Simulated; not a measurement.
# Tl2S (model cell, started as antifluorite): a soft mode frozen in

Which phase does Tl2S (model cell, started as antifluorite) fall into along its unstable mode, and how much energy does it gain?

Program: an electronic-structure code. Level of theory: DFT LDA, scalar-relativistic, plane waves, PAW. Results are calculated unless marked as measured.

The structure was built from a prototype and need not be the compound's stable phase.

### 1. The structure

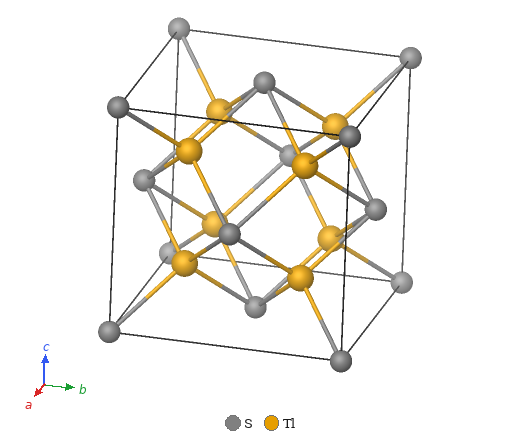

The starting structure, seen slightly off an axis (sulfur grey, thallium orange). This picture shows the conventional cell, with its axes. Some periodic images of atoms are drawn too.

### 2. Phonons on a q mesh

The cell comes from relaxations at this level that are not shown. Stability and thermal properties need the whole zone. Linear response on a 2×2×2 q mesh gives force constants as far as a supercell of that size would.

input.yaml

```yaml
crystal:
  lattice:
    - [0.0, 3.5145152509, 3.5145152509]
    - [3.5145152509, 0.0, 3.5145152509]
    - [3.5145152509, 3.5145152509, 0.0]
  atoms:
    - { symbol: S, position: [0.0, 0.0, 0.0] }
    - { symbol: Tl, position: [0.25, 0.25, 0.25] }
    - { symbol: Tl, position: [0.75, 0.75, 0.75] }
kpoints:
  mp_grid: { grid: [8, 8, 8] }
hamiltonian:
  xc: lda
scf:
  occupations: { method: gaussian, width: 0.01 }
output:
  eigenvalues: true
phonons:
  method: dfpt
  qmesh: [2, 2, 2]
  temperatures: { t_max: 1000, t_step: 50 }
  qpath:
    path:
      - [[0.0, 0.0, 0.0], [0.5, 0.0, 0.5], [0.625, 0.25, 0.625]]
      - [[0.375, 0.375, 0.75], [0.0, 0.0, 0.0], [0.5, 0.5, 0.5], [0.5, 0.25, 0.75], [0.5, 0.0, 0.5]]
    npoints: 10
```

Run with:

```bash
$ dft run input.yaml --threads 4 --pin off --max-ram 7168MiB --backend cpu --events-out ev --progress --plain --runs-dir out
```

Numbers of over 12 decimals in the logs are rounded to 6 here.

The log of the run:

```text
Warning: phonons: the dynamical matrix that this run interpolates holds no multipole term above the dipole-dipole one, and a site of this crystal is no centre of inversion, so its interpolated transverse optical and acoustic branches and sound speeds can stay off near Gamma, and the density of states and the thermodynamics with them. What a run solves at a wave vector of phonons.qpoints, Gamma apart, where the deck admits one, is free of this, and under fd what a larger phonons.supercell samples
Engine: dft, x86_64-unknown-linux-gnu
Pseudopotentials: kind: paw
Pseudopotential: S, paw, valence charge 6, recommended cutoff 420 eV (normal), S.paw
Pseudopotential: Tl, paw, valence charge 13, recommended cutoff 420 eV (normal), Tl.paw
Functional definition: SPW92
  exchange = slater_x
  correlation = pw_c
Crystal: 3 atoms, lattice volume = 86.821 Å³
Basis set: ecut = 420 eV, 1687 PW (Γ), exchange–correlation on 72×72×72 points (8 copies of the dense FFT grid, shifted against one another)
Bands: 20, of which v1, the nominal top of the filled ones, is band 16 counted from 1 (15 counted from 0)
Symmetry: 48 space group operations
k-points: 29 of 512
Non-local potential: S, projectors of the file, l = 0: 2, l = 1: 2, l = 2: 2
Non-local potential: Tl, projectors of the file, l = 0: 2, l = 1: 2, l = 2: 2, l = 3: 1
PAW form: soft (Blöchl's): semilocal exchange-correlation on the pseudo side does not see the compensation charge
PAW frozen core: S, regenerated for the run's functional, and the local potential with it (the file was generated under x = pbe(κ = 0.804, μ = 0.219515), c = pbe(β = 0.066725))
PAW frozen core: Tl, regenerated for the run's functional, and the local potential with it (the file was generated under x = pbe(κ = 0.804, μ = 0.219515), c = pbe(β = 0.066725))
PAW one-centre angular grid: S, 110 points (default); XC on 64 Gauss nodes
PAW one-centre angular grid: Tl, 590 points (default); XC on 64 Gauss nodes
Initial density: superposition of atomic densities (neutral atoms: chi_scale 0, normalization atom), corrected by the library's trained network
Initial wavefunctions: pseudopotential atomic-orbital guess
Functional: x = slater, c = lda
SCF iter   1: F=—  HF=-23163.174534 eV  |F-HF|=—  |Δ(HF+E_count)|=         —  Δρ=7.33e-3  dr2=8.65e-2  ethr=1.77e-3  ⟨swp⟩=5.8  Hψ=2724  notcnv=0
preconditioner: auto → none  [insulator: Δε(μ)=0.108 eV  Ē_g=11.613 eV  σ=0.010 eV  W_gap=1.00  n_scr=14 (ndim 8)  ℏωp=22.5 eV  f_vac=0.062  D(μ)=0.00/eV (n_scr^D=0)  ε∞_Penn≈4.8]
SCF iter   2: F=—  HF=-23163.158491 eV  |F-HF|=—  |Δ(HF+E_count)|=   1.60e-2  Δρ=4.69e-3  dr2=3.73e-2  ethr=2.70e-4  ⟨swp⟩=2.5  Hψ=1412  notcnv=0
SCF iter   3: F=—  HF=-23163.149155 eV  |F-HF|=—  |Δ(HF+E_count)|=   9.34e-3  Δρ=1.16e-3  dr2=1.08e-3  ethr=1.16e-4  ⟨swp⟩=2.0  Hψ=837  notcnv=0
SCF iter   4: F=—  HF=-23163.148880 eV  |F-HF|=—  |Δ(HF+E_count)|=   2.75e-4  Δρ=4.26e-4  dr2=8.04e-5  ethr=3.38e-6  ⟨swp⟩=1.4  Hψ=599  notcnv=0
SCF iter   5: F=—  HF=-23163.148854 eV  |F-HF|=—  |Δ(HF+E_count)|=   2.57e-5  Δρ=3.56e-5  dr2=5.36e-7  ethr=2.51e-7  ⟨swp⟩=2.2  Hψ=997  notcnv=0
SCF iter   6: F=—  HF=-23163.148856 eV  |F-HF|=—  |Δ(HF+E_count)|=   1.39e-6  Δρ=2.97e-6  dr2=5.44e-9  ethr=1.68e-9  ⟨swp⟩=1.7  Hψ=629  notcnv=0
SCF iter   7: F=—  HF=-23163.148856 eV  |F-HF|=—  |Δ(HF+E_count)|=   1.06e-9  Δρ=6.57e-7  dr2=1.50e-10  ethr=1.70e-11  ⟨swp⟩=2.0  Hψ=1008  notcnv=0
SCF iter   8: F=-23163.148856 eV  HF=-23163.148856 eV  |F-HF|=3.64e-12  |Δ(HF+E_count)|=  2.91e-11  Δρ=4.40e-8  dr2=9.00e-13  ethr=1.00e-12  ⟨swp⟩=5.1  Hψ=2558  notcnv=0
SCF 1 converged in 8 iterations: F = -23163.148856 eV  dr2 = 9.00e-13
  greatest PAW one-centre occupation: 0.964 electrons in one spin orbital (limit 2), on the Tl atom at site 2 (counted from 0), in its partial waves of l = 2
Initial density: read from a saved state, or passed on in memory by an earlier SCF of this step, an earlier step, the calling program or the single point that the run made first
iter 1 solved again at ethr=3.30e-8 eV; its pass at ethr=3.10e-3 eV (dr2=1.05e-5 eV) is discarded
SCF iter   1: F=—  HF=-23163.148859 eV  |F-HF|=—  |Δ(HF+E_count)|=         —  Δρ=4.81e-7  dr2=2.50e-10  ethr=3.30e-8  ⟨swp⟩=3.2  Hψ=4428  notcnv=0
eigensolver tolerance schedule: the retry pair's looser diagonalisation over-reported the residual by 42246.32 of it (diagonalisation noise at 0.82 of the residual, at the tolerance the schedule requests for it); recorded, not acted on — ethr = c·dr2/N_el stays at c = 1.0e-1
preconditioner: auto → none  [insulator: Δε(μ)=0.081 eV  Ē_g=11.674 eV  σ=0.010 eV  W_gap=1.00  n_scr=14 (ndim 8)  ℏωp=22.5 eV  f_vac=0.059  D(μ)=0.00/eV (n_scr^D=0)  ε∞_Penn≈4.7]
[...]
SCF 2 converged in 5 iterations: F = -23163.148856 eV  dr2 = 7.62e-12
k-points: 59 of 512 (irreducible under 8 space group operations, time reversal used)
[...]
eigensolver tolerance schedule: the retry pair's looser diagonalisation over-reported the residual by 226236.95 of it (diagonalisation noise at an unbounded share of the residual, at the tolerance the schedule requests for it); recorded, not acted on — ethr = c·dr2/N_el stays at c = 1.0e-1
preconditioner: auto → none  [insulator: Δε(μ)=0.081 eV  Ē_g=11.674 eV  n_scr=14 (ndim 8)  ℏωp=22.5 eV  f_vac=0.059  ε∞_Penn≈4.7]
[...]
SCF 3 converged in 3 iterations: F = -23163.148856 eV  dr2 = 1.31e-11
NSCF: frozen V_eff on 59 k-points
NSCF: frozen V_eff on 59 k-points
[...]
DFPT response loops at Γ: preconditioner auto → Resta (q_TF=auto, 2.310 Å⁻¹)  ε∞=27.2 (no band partly filled); β = 1.00, the filter's whole step (`scf.mixing.beta` (0.50) is not read by the response loops at its default; to damp them type it under 1.00, their step now; it binds the ground state too); Broyden in place of MSR1
k-points: 349 of 4096 (irreducible under 8 space group operations, time reversal used)
[...]
preconditioner: auto → none  [insulator: Δε(μ)=0.005 eV  Ē_g=11.669 eV  n_scr=14 (ndim 8)  ℏωp=22.5 eV  f_vac=0.059  ε∞_Penn≈4.7]
[...]
SCF iter  99: F=—  HF=-23163.148617 eV  |F-HF|=—  |Δ(HF+E_count)|=   4.47e-6  Δρ=2.07e-4  dr2=9.70e-5  ethr=2.57e-8  ⟨swp⟩=1.0  Hψ=15356  notcnv=0  recentre
SCF iter 100: F=—  HF=-23163.148617 eV  |F-HF|=—  |Δ(HF+E_count)|=   5.71e-7  Δρ=2.04e-4  dr2=9.46e-5  ethr=2.57e-8  ⟨swp⟩=1.0  Hψ=15356  notcnv=0
iter 1 solved again at ethr=2.22e-8 eV; its pass at ethr=3.10e-3 eV (dr2=7.11e-6 eV) is discarded
[...]
NSCF: frozen V_eff on 59 k-points
NSCF: frozen V_eff on 59 k-points
[...]
DFPT response loops at Γ: mixed as the last ones told, above
── the response to a field inside a basis, on 14×14×14 k-points: an SCF that follows is theirs, and a resumed run solves both again ──
Bands: 17, of which v1, the nominal top of the filled ones, is band 16 counted from 1 (15 counted from 0)
k-points: 280 of 2744 (irreducible under 12 space group operations)
Initial density: handed on by an earlier stage of this run
Initial wavefunctions: pseudopotential atomic-orbital guess (no wavefunctions were taken with the density)
Eigensolver: Dense (280 Hₖ)
SCF iter   1: F=—  HF=-23163.146957 eV  |F-HF|=—  |Δ(HF+E_count)|=         —  Δρ=3.11e-4  dr2=2.21e-4  ethr=1.00e-1
preconditioner: auto → none  [insulator: Δε(μ)=0.163 eV  Ē_g=10.127 eV  n_scr=14 (ndim 8)  ℏωp=22.5 eV  f_vac=0.059  ε∞_Penn≈6.0]
SCF iter   2: F=—  HF=-23163.146940 eV  |F-HF|=—  |Δ(HF+E_count)|=   1.64e-5  Δρ=2.73e-4  dr2=1.40e-4  ethr=6.90e-7
SCF iter   3: F=—  HF=-23163.146907 eV  |F-HF|=—  |Δ(HF+E_count)|=   3.34e-5  Δρ=5.06e-5  dr2=2.94e-6  ethr=4.36e-7
SCF iter   4: F=-23163.146907 eV  HF=-23163.146907 eV  |F-HF|=1.58e-8  |Δ(HF+E_count)|=   2.70e-7  Δρ=6.97e-6  dr2=5.66e-8  ethr=9.19e-9
SCF 1 converged in 4 iterations: F = -23163.146907 eV  dr2 = 5.66e-8
  greatest PAW one-centre occupation: 0.964 electrons in one spin orbital (limit 2), on the Tl atom at site 1 (counted from 0), in its partial waves of l = 2
DFPT response loops at Γ: preconditioner auto → Resta (q_TF=auto, 2.310 Å⁻¹)  ε∞=19.2 (no band partly filled); β = 1.00, the filter's whole step (`scf.mixing.beta` (0.50) is not read by the response loops at its default; to damp them type it under 1.00, their step now; it binds the ground state too); Broyden in place of MSR1
NSCF: frozen V_eff on 29 k-points
NSCF: frozen V_eff on 59 k-points
DFPT response loops at q = (0, 0, 0) (fractional): preconditioner auto → Resta (q_TF=auto, 2.310 Å⁻¹)  ε∞=27.2 (no band partly filled); β = 1.00, the filter's whole step (`scf.mixing.beta` (0.50) is not read by the response loops at its default; to damp them type it under 1.00, their step now; it binds the ground state too); Broyden in place of MSR1
NSCF: frozen V_eff on 300 k-points
DFPT response loops at q = (0, 0, -0.5) (fractional): mixed as the last ones told, above
NSCF: frozen V_eff on 190 k-points
DFPT response loops at q = (0, -0.5, -0.5) (fractional): mixed as the last ones told, above
SCF converged after 8 iterations
Free energy (F): -23163.148856 eV
Harris-Foulkes:  -23163.148856 eV  (|F-HF|=3.64e-12)
Internal energy: -23163.148856 eV  (E = F + TS)
E sigma→0 (E₀):  -23163.148856 eV
Fermi energy:    7.514179 eV
--- Per-component energies (eV) ---
  E_band       = -43.601206
  E_kinetic    = 771.079129
  E_local      = -2158.821809  (includes V_loc(G=0)·N_el)
  E_nonlocal   = 673.439873
  E_hartree    = 797.721846
  E_xc         = -554.474410
  E_vxc        = -374.031625  (∫ρ·V_xc dr)
  E_paw        = -20301.997343  (= ΣΔE_a)
  E_vpaw       = -550.710537  (= ΣTr[D̂ρ^β])
  E_aug_tail   = 0.000066  (compensation charges beyond the density's cutoff)
  E_ewald      = -2389.966284
  E_core_change = -0.129924  (= ΣΔE_core)
  E_smearing   = -0.000000  (= −TS)
  E_closure    = -0.000000  (closes the sum)
  Σ components = -23163.148856   (vs F -23163.148856, Δ=0.00e0)
--- Band table (eV; the first three rows and the last of 29) ---
  k-point 0: bands = [... 12 lower, 4.8451, 5.3277, 5.3277, 5.3277, 8.4456, 8.4456, 8.4456, 13.1696]
  k-point 1: bands = [... 12 lower, 4.2617, 5.2317, 5.2317, 5.5048, 8.6517, 8.6517, 9.2235, 12.6149]
  k-point 2: bands = [... 12 lower, 3.1902, 5.0380, 5.0380, 6.2048, 9.0748, 9.0748, 10.2058, 12.2470]
  k-point 28: bands = [... 12 lower, 1.0841, 3.6286, 6.5231, 6.5231, 8.2640, 8.9758, 11.8788, 11.8788]
--- Phonons (Γ-DFPT): 2 representative perturbations + reference (Σ response iterations 6) ---
  ASR residual: 6.152e-5 → 0.000e0 eV/Å²; symmetrization residual: 8.618e-6 eV/Å²
  ASR residual per site (eV/Å²): 2.59e-5 6.15e-5 6.15e-5
  Γ frequencies (cm⁻¹): 0.00 0.00 0.00 65.49 65.49 65.49 140.97 140.97 140.97
  Unit cell's response to a homogeneous field: 3 representative field directions (Σ response iterations 18)
  ε∞ (high-frequency dielectric tensor):
       55.575624     0.000000     0.000000
        0.000000    55.575624    -0.000000
        0.000000    -0.000000    55.575624
  ε⁰ (static dielectric tensor): not given — the deck does not say what the cell's rigid motions are, and on a molecule in a box or a wire the rigid rotations would enter the sum over the modes at Γ. For a crystal or a slab, whose only rigid motions are the translations, set phonons.rigid_motions: translations.
  Born effective charges Z* (e; rows j = field, columns β = displacement):
    site 0:
        -3.74366   -0.00000   -0.00000
         0.00000   -3.74366    0.00000
         0.00000    0.00000   -3.74366
    site 1:
         1.87183    0.00000   -0.00000
        -0.00000    1.87183    0.00000
        -0.00000   -0.00000    1.87183
    site 2:
         1.87183    0.00000    0.00000
        -0.00000    1.87183   -0.00000
         0.00000    0.00000    1.87183
  Z* charge neutrality: 4.384e-2 e pre-enforcement
  solved inside a basis spanned on the 8×8×8 k-mesh, on 14×14×14 k-points, which do not settle them: ε∞ is read to err by 1.5e3, Z* by 1.0e2 e; Z* is corrected for what the basis lacks
  optical modes at Γ without the LO–TO term, one row a degenerate level:
      ω (cm⁻¹)  modes    IR ((D/Å)²/amu)
         65.49      3             0.0000
        140.97      3            32.6292
  optical modes at Γ + LO–TO along q̂ = [1.0000, 0.0000, 0.0000]:
      ω (cm⁻¹)  modes    IR ((D/Å)²/amu)
         65.49      3             0.0000
        140.97      2            21.7528
        157.10      1            10.8764
  optical modes at Γ + LO–TO along q̂ = [0.0000, 1.0000, 0.0000]:
      ω (cm⁻¹)  modes    IR ((D/Å)²/amu)
         65.49      3             0.0000
        140.97      2            21.7528
        157.10      1            10.8764
  optical modes at Γ + LO–TO along q̂ = [0.0000, 0.0000, 1.0000]:
      ω (cm⁻¹)  modes    IR ((D/Å)²/amu)
         65.49      3             0.0000
        140.97      2            21.7528
        157.10      1            10.8764
--- Phonons (arbitrary-q DFPT): 3 irreducible q on the 2×2×2 mesh ---
  q = [0.0000, 0.0000, 0.0000] (star 1, of the zone-centre solve; hermiticity 7.93e-6, symmetrization 4.41e-12): -0.00 -0.00 0.00 65.49 65.49 65.49 140.97 140.97 140.97
  q = [0.0000, 0.0000, -0.5000] (star 4, 2 solved perturbations on 150 of 512 k-point pairs; hermiticity 1.06e-5, symmetrization 3.66e-12): 20.49 20.49 52.93 54.65 54.65 65.83 109.82 128.63 128.63
  q = [0.0000, -0.5000, -0.5000] (star 3, 4 solved perturbations in 308 linear systems a pass and spin channel, the states on 95 of 512 k-point pairs; hermiticity 6.33e-6, symmetrization 3.07e-13): -63.76 -63.76 35.32 38.23 38.23 74.55 97.35 97.35 167.32
  sum rule: each row above includes the acoustic sum rule's correction from the zone centre's row sums; it moved no ω² by more than (0.47 cm⁻¹)²
  mesh force constants: q→R imaginary residual 3.76e-17; ASR residual 6.152e-5 → 0.000e0 eV/Å²; symmetrization residual 2.665e-15 eV/Å²
  interpolated dispersion: 63 rows × 9 modes
  density of states and harmonic sums: on the 16×16×16 q-mesh, interpolated from the force constants of a 2×2×2 supercell (with the dipole–dipole term)
  largest difference from the sums on the solved wave vectors: F 2.74e-2 eV, S 3.21e-5 and C_V 5.79e-6 eV/K
  zero-point energy: 0.037099 eV/cell   skipped modes (ω ≤ 0): 157, of them read as no rigid motion or as one in doubt: 154 (1.069e0 modes/cell left out, lowest -63.76 cm⁻¹)   left out of the sums: 1.19e-1 of the cell's modes: C_V's classical limit lies that fraction below 3 k_B per atom; for a crystal, a wire or a layer, F and S can be off by more, and a phonons.interpolated_qmesh denser along its periods is the remedy for the sampling
```

Elapsed: 4.7 min, on 4 threads of AMD EPYC 7R43, shared host; peak memory 1.2 GiB; 14 min of CPU time.

This step gave:

```
gap on the k-mesh                                       : 0.08124 eV
volume per atom                                         : 28.94 Å³
sum-rule residual before enforcement                    : 6.15e-5 eV/Å²
miss of the charge sum rule                             : 0.04384 e
estimated error of the dielectric tensor                : 1513
estimated error of the Born charges                     : 103.8 e
lowest frequency on the path                            : -63.76 cm⁻¹
point group                                             : m-3m
highest frequency on the path or at a solved wavevector : 167.3 cm⁻¹
highest optical mode at the zone centre (no LO-TO term) : 141.0 cm⁻¹
lowest optical zone-centre mode                         : 65.49 cm⁻¹
mean high-frequency dielectric constant                 : 55.58
largest Born charge (third of the trace)                : -3.744 e
top of the zone-centre spectrum with the field          : 157.1 cm⁻¹
lowest mode on the q mesh (acoustic modes at Γ apart)   : -63.76 cm⁻¹
```

Frequencies (cm⁻¹) solved at each irreducible wavevector; negative means imaginary. Frequencies by wavevector, by row:

```
q in reciprocal lattice units  star  mode 1  mode 2  mode 3  mode 4  mode 5  mode 6  mode 7  mode 8  mode 9
                        0 0 0     1       0       0       0    65.5    65.5    65.5     141     141     141
                     0 0 -0.5     4    20.5    20.5    52.9    54.6    54.6    65.8   109.8   128.6   128.6
                  0 -0.5 -0.5     3   -63.8   -63.8    35.3    38.2    38.2    74.5    97.3    97.3   167.3
```

Interpolated from a 2×2×2 q mesh, with the LO-TO term (at Γ the limit along the path; where Γ stands inside the path, tables give the limit on arrival). The phonon branches at the labelled points (cm⁻¹):

```
    point  branch 1  branch 2  branch 3  branch 4  branch 5  branch 6  branch 7  branch 8  branch 9
        Γ         0         0         0        66        66        66       141       141       157
        X       -64       -64        35        38        38        74        97        97       167
        U       -40       -25        36        41        43        72        98       106       147
jump to K       -40       -25        36        41        43        72        98       106       147
        Γ         0         0         0        66        66        66       141       141       157
        L        20        20        53        55        55        66       110       129       129
        W       -57        35        40        41        41        73        97       126       126
        X       -64       -64        35        38        38        74        97        97       167
```

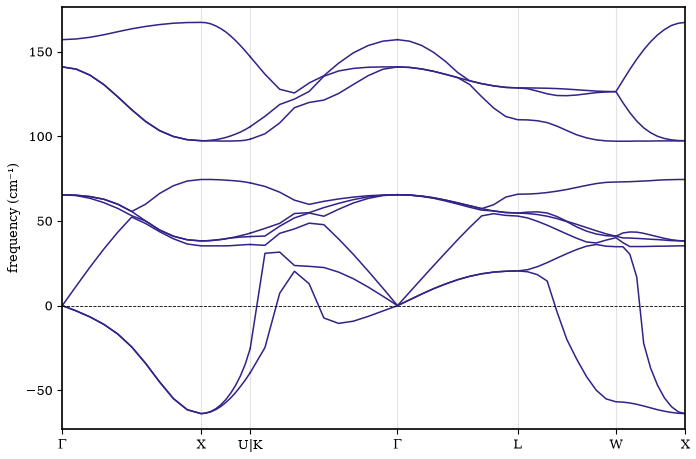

Phonon branches along the path.

Symmetry leaves 3 wavevectors to solve. The lowest mode among them, the acoustic zeros apart, lies at q = (0, -0.5, -0.5) and is imaginary, 63.8i cm⁻¹, so the energy falls along it.

### 3. The mode frozen in, largest atomic shift 0 Å

The mode followed lies at q = (0, -0.5, -0.5) with frequency 63.8i cm⁻¹ and is 2-fold degenerate, the softest among the wavevectors solved. At small amplitude the distorted cell has space group no. 11 by a symmetry search on the positions. The undistorted cell that holds it gives the zero of energy on the same k mesh.

System of this step: Tl2S (model cell, started as antifluorite). Symmetry: Fm-3m, No. 225, cubic system. The conventional cell has a = 7.029 Å, b = 7.029 Å, c = 7.029 Å, α = 90.00°, β = 90.00°, γ = 90.00°. Nearest to S lie 8 Tl at 3.04 Å. Tl has 4 S at 3.04 Å nearest. Farther neighbours and most contacts between anions are not listed.

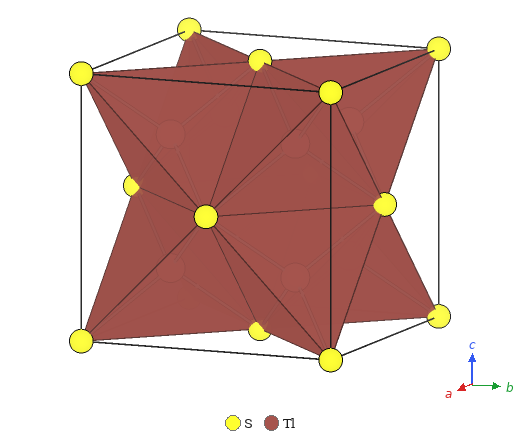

The cell of this step (sulfur yellow, thallium brown). Some periodic images of atoms are drawn too.

input.yaml

```yaml
crystal:
  lattice:
    - [0.0, -3.5145152509, -3.5145152509]
    - [0.0, 3.5145152509, -3.5145152509]
    - [7.0290305018, 0.0, 0.0]
  atoms:
    - { symbol: S, position: [0.5, 0.5, 0.5] }
    - { symbol: S, position: [0.0, 1.0, 0.0] }
    - { symbol: Tl, position: [0.0, 0.5, 0.75] }
    - { symbol: Tl, position: [0.5, 0.0, 0.25] }
    - { symbol: Tl, position: [0.0, 0.5, 0.25] }
    - { symbol: Tl, position: [0.5, 0.0, 0.75] }
kpoints:
  mp_grid: { grid: [6, 6, 6] }
hamiltonian:
  xc: lda
scf:
  occupations: { method: gaussian, width: 0.01 }
output:
  forces: true
  stress: true
  eigenvalues: true
```

The log of the run:

```text
[...]
Crystal: 6 atoms, lattice volume = 173.643 Å³
Basis set: ecut = 420 eV, 3379 PW (Γ)
Bands: 39, of which v1, the nominal top of the filled ones, is band 32 counted from 1 (31 counted from 0)
Symmetry: 32 space group operations
[...]
k-points: 40 of 216
[...]
k-point 0: bands = [... 28 lower, 5.3410, 5.3454, 5.3454, 6.7997, 7.9164, 8.4464, 8.4464, 8.4503, ... 2 higher]
  k-point 1: bands = [... 28 lower, 5.2151, 5.2151, 5.4457, 6.7212, 8.0842, 8.5975, 8.5975, 8.9570, ... 2 higher]
  k-point 2: bands = [... 28 lower, 4.8991, 4.8991, 5.7257, 6.4684, 8.6282, 8.9937, 8.9937, 10.1661, ... 2 higher]
  k-point 39: bands = [... 28 lower, 6.5363, 6.5363, 6.5363, 6.5363, 8.2652, 8.2652, 8.9823, 8.9823, ... 2 higher]
[key lines of the parts left out:]
SCF converged after 7 iterations
Free energy (F): -46326.294122 eV
Fermi energy:    7.559020 eV
P = ⅓ Tr σ = 0.1162 GPa (1.162 kbar)
```

Elapsed: 6.1 s, on 4 threads; peak memory 0.56 GiB.

Numbers from this step:

```
pressure                         : 0.1162 GPa
gap on the k-mesh                : 0.1450 eV
energy from the undistorted cell : 0 meV/atom
```

The run ends at a pressure of 0.12 GPa.

(Part 1 of 3 ends here.)

[Logs are printed without paths, hosts, clocks, repeated set-up lines and the standing remarks that a program may print on its own settings, such as how far it seeks lower states.]

[Hosts, paths, dates, database ids (printed as entryN), source tags and the programs' standing remarks are cut or masked in the printed files.]
